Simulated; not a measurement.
# Relaxation around Li on the Cd site in CdSe

Li on the Cd site in CdSe, a crystal with space group P6₃mc: charge state −1, in a supercell of 72 atoms whose total spin moment was set to 2 μB. The atoms were relaxed with PBE.

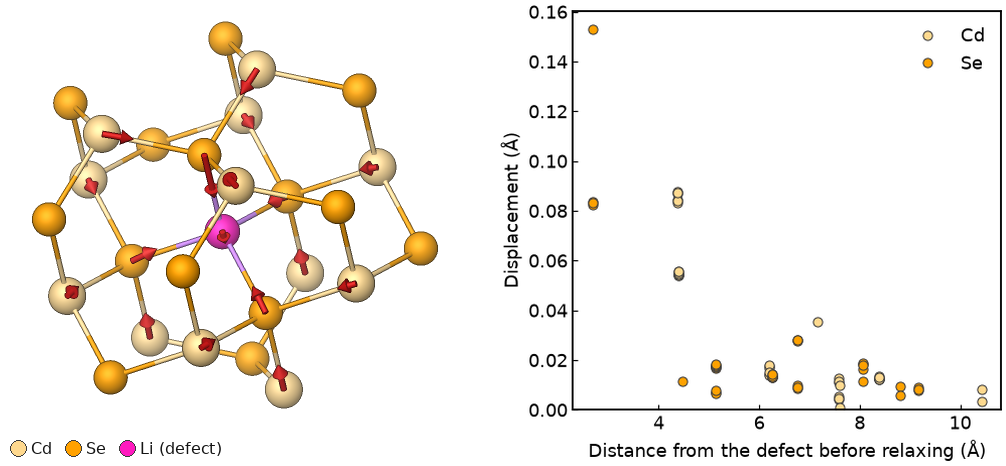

Left: the surroundings of the defect before relaxing, with arrows 10 times as long as the displacements. Right: how far each other atom moves.

The nearest neighbours of the Li atom are four Se. Their distance from it shrinks from 2.68 to 2.58 Å on average. The largest displacement of another atom is 0.15 Å; beyond 6.6 Å, half the shortest distance between a defect and its periodic image, no atom moves by more than 0.04 Å.

The run (relaxation of atoms, PBE, spin-polarised, LiCd35Se36, 72 atoms, charge -1, k-mesh 1×1×1, cutoff 420 eV) took 9.3 min on 4 threads of Arm Neoverse V1, shared host.
